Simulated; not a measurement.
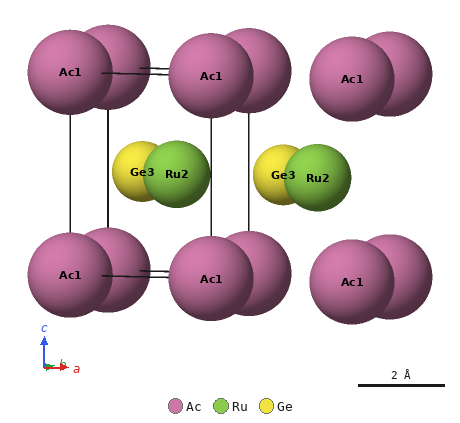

This is the input geometry for a relaxation of crystalline AcGeRu (built on the BaPtSb type) (coarse preliminary run). A spheres-only model of the cell of the calculation, repeated 2 × 1 × 1 with one cell outlined, seen from a free direction.

The calculation used DFT PBEsol, scalar-relativistic, plane waves, PAW.

Input file:
```yaml
crystal:
  lattice:
    - [4.4000878332, 0.0, 0.0]
    - [-2.2000439166, 3.8105878424, 0.0]
    - [0.0, 0.0, 4.7387053973]
  atoms:
    - { symbol: Ac, position: [0.0, 0.0, 0.0] }
    - { symbol: Ru, position: [0.6666666667, 0.3333333333, 0.5] }
    - { symbol: Ge, position: [0.3333333333, 0.6666666667, 0.5] }
basis:
  ecutwfc: 600
  ecutrho_ratio: 5
kpoints:
  mp_grid: { grid: [6, 6, 4] }
hamiltonian:
  xc: pbesol
scf:
  occupations: { method: gaussian, width: 0.05 }
output:
  forces: true
  stress: true
  eigenvalues: true
relax:
  f_tol: 0.04
  max_steps: 40
  cell: { stress_tol: 0.4, fix: [volume] }
```

**Predict the outcome.**

The atoms keep their places relative to the cell (all moves are under 0.005 Å). The drawn cell changes at constant volume: a = b 4.400 → 4.378 Å (−0.5 %), c 4.739 → 4.786 Å (+1.0 %). Near-neighbour distances that change, for instance: Ru2–Ge3 2.540 → 2.528 Å, Ac1–Ge3 3.474 → 3.481 Å, Ac1–Ru2 3.474 → 3.481 Å. The space group stays P-6m2 (No. 187). Over 1 accepted move (2 points after the start) the energy falls by 1.1 meV per atom. All forces vanish by symmetry, so only the cell relaxes. The pressure goes from −9.67 to −9.45 GPa. The SCF was repeated once at an unchanged geometry on a basis and grid sized afresh for the cell, which shifted the energy by less than 0.05 meV per atom at most.

Step by step:

```
step  E − E(0), meV/atom  pressure, GPa                      note
   0                0.00          -9.67                          
   1               -1.09          -9.45                          
   2               -1.09          -9.45  same geometry, new basis
```

Final geometry:

```
Ac Ru Ge
1.0
     4.37817    0.00000    0.00000
    -2.18908    3.79160    0.00000
     0.00000    0.00000    4.78627
Ac Ru Ge
1 1 1
Cartesian
  2.1891 3.7916 0.0000
  2.1891 1.2639 2.3931
  0.0000 2.5277 2.3931
```

The end point in the same view:

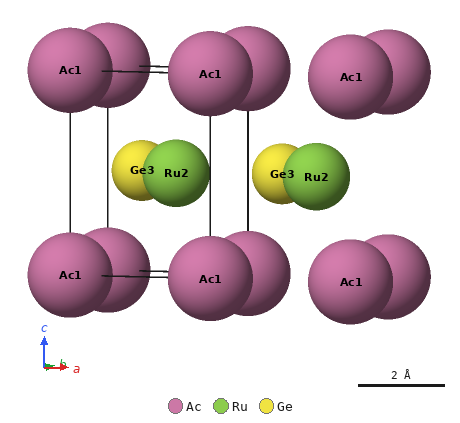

Cost: a run of the PBEsol fixed-volume relaxation behind this (3 atoms in its input) took 16 s on 4 threads (processor not recorded). The program was a development build.
